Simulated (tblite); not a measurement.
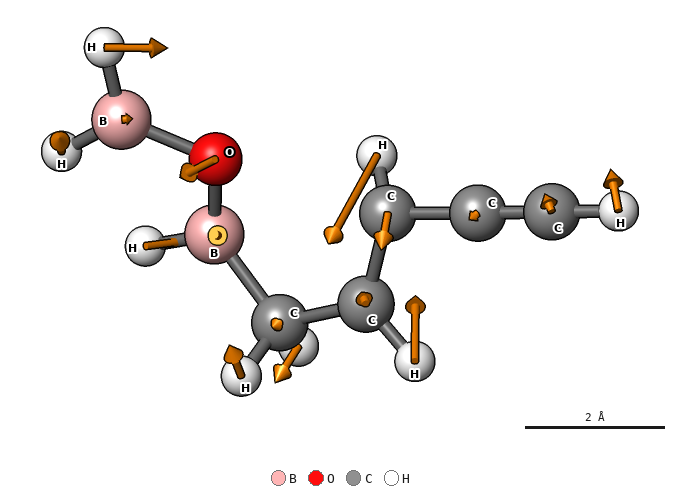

A relaxation of C5H8B2O (charge +1, multiplicity 2). The starting structure is drawn; orange arrows show the displacements, at their true length. The two geometries are superimposed by the best rigid fit.

The picture is a ball-and-stick view, seen at a tilt.

These are results of GFN2-xTB geometry optimisation, gas phase in tblite 0.8.0, not measurements. 

> Atoms of which element are displaced furthest, and by how much?

Hydrogen: up to 2.33 Å, against 0.94 Å for oxygen.

> What happened in the run?

The largest move after the best rigid fit is that of an H atom, 2.33 Å. Largest moves by element: H 2.33 Å, O 0.94 Å, C 0.68 Å, B 0.49 Å. Among the contacts that change: B–O 1.449 → 1.270 Å, B–O 1.480 → 1.309 Å, C–C 1.473 → 1.373 Å, B–C 1.598 → 1.694 Å. Bond angles that change, for instance: B–O–B 106.8° → 178.4°, C–C–C 111.9° → 122.7°, B–C–C 113.2° → 102.5°. Among other motions, groups turn about C–C by about 95°, B–C by about 75°. The energy falls by 2.867 eV in 111 geometry steps. Cost: 0.91 s on 1 thread of Intel(R) Xeon(R) Processor @ 2.70GHz (shared host).
